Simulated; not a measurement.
Abstraction of Cl: C2H5Cl2Ga + SiH3(SiH2) → C2H5ClGa + SiH2(SiH3)Cl

Species: C2H5Cl2Ga `C[CH2][Ga]([Cl])[Cl]`, singlet; SiH3(SiH2), doublet; C2H5ClGa `C[CH2][Ga][Cl]`, doublet; SiH2(SiH3)Cl, singlet. A radical takes Cl: the energy is the difference in strength between the Ga–Cl bond broken and the Si–Cl bond made.

Shapes, held fixed at every level: PBE0-D4/def2-TZVP. Flexible molecules stand in one conformer, not always the lowest. Programs: an electronic-structure code. Electronic energies: no zero-point or thermal term.

| level | kind | ΔE (kJ/mol) | less CCSD(T)/def2-TZVPP | core time (sum over the molecules) |
| --- | --- | --- | --- | --- |
| HF/def2-TZVPP | Hartree–Fock | -0.9 | -1.6 | – |
| SPW92/def2-TZVPP | LDA | -13.9 | -14.6 | 21 s |
| B3LYP-D4/def2-TZVPP | global hybrid | -16.5 | -17.2 | 79 s |
| BHLYP-D4/def2-TZVPP | global hybrid | -10.2 | -10.9 | 68 s |
| PBE0-D4/def2-TZVPP | global hybrid | -7.4 | -8.1 | 62 s |
| r2SCAN0-D4/def2-TZVPP | global hybrid | -3.1 | -3.8 | 1.7 min |
| wB97M-V/def2-TZVPP | range-separated hybrid | -17.3 | -18.0 | 3.5 min |
| CCSD(T)/def2-TZVPP | coupled cluster or CI | +0.7 | 0.0 | 58 min |

The highest level, CCSD(T)/def2-TZVPP, gives ΔE = +0.7 kJ/mol; the levels span -17.3 to +0.7. That is about zero within the method's error. They disagree on the sign: 1 of 8 are positive. The column of differences is taken from that level and isn't an error. No measured value is set beside it here. Open shells run unrestricted. Relativity is left out for Ga. Outer-core shells of Ga are correlated, in sets that cover them unevenly. Core time is wall time times threads, on shared x86 and Arm servers, and rough.

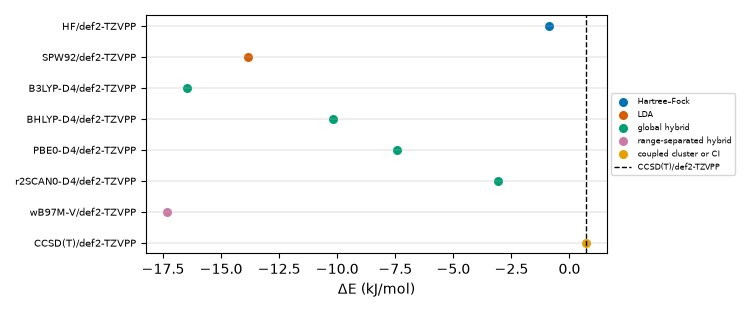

The values of the table, level by level.

Time and hardware: 31 timed runs behind this (inputs of 7 to 10 atoms) took 1.2 s to 8.9 min of wall time each (median 8 s), on 2 to 4 threads of Arm Neoverse V1 (where recorded). Among them: PBE0-D4/def2-TZVPP single point (4 runs), 2.5 to 6.5 s each; B3LYP-D4/def2-TZVPP single point (4 runs), 3.8 to 8 s each; wB97M-V/def2-TZVPP single point (4 runs), 9 to 22 s each; CCSD(T)/def2-TZVPP single point (4 runs), 23 s to 8.9 min each. The times give a sense of scale, and aren't a controlled comparison. Some hosts were shared, and the program was a development build.
